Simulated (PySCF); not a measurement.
```xyz
2

In    0.0000    0.0000   -0.2107
C     0.0000    0.0000    2.0173
```

Core potentials replace the inner electrons of In.

Theory: PySCF 2.14.0, PBE0/def2-SVPD, non-relativistic Hamiltonian with scalar-relativistic core potentials where named, at a bond length of 2.228 Å.

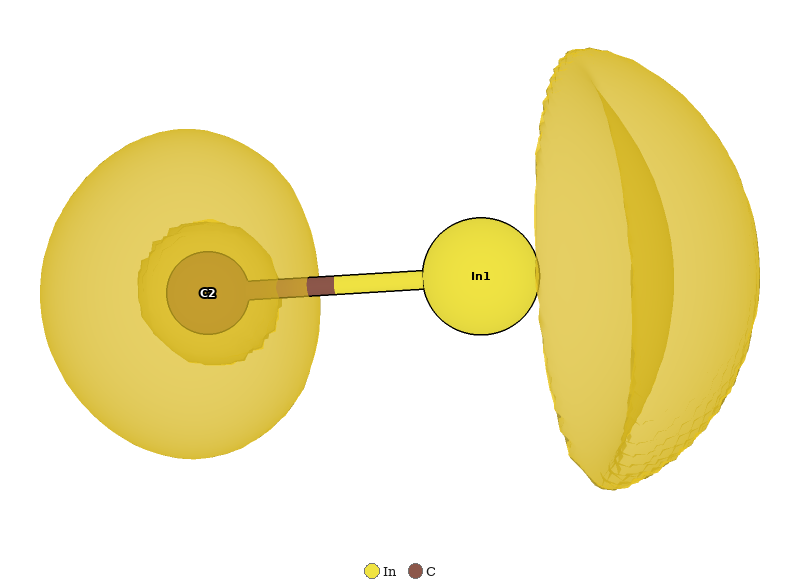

InC (quartet). Isosurface of the electron localisation function at 0.75 (yellow), seen from one side. Core shells and regions of very low density are left out.

**What do the ELF domains correspond to?**

The surface consists of one lobe on In, pointing away from the bonds (non-bonding electrons) and one region wrapped around C (its valence shell).

Values along some short contacts:
C–In (2.23 Å): the ELF peaks at about 0.85 in the valence shell of C, 0.7 Å from its nucleus, and drops to about 0.15 between the two atoms.
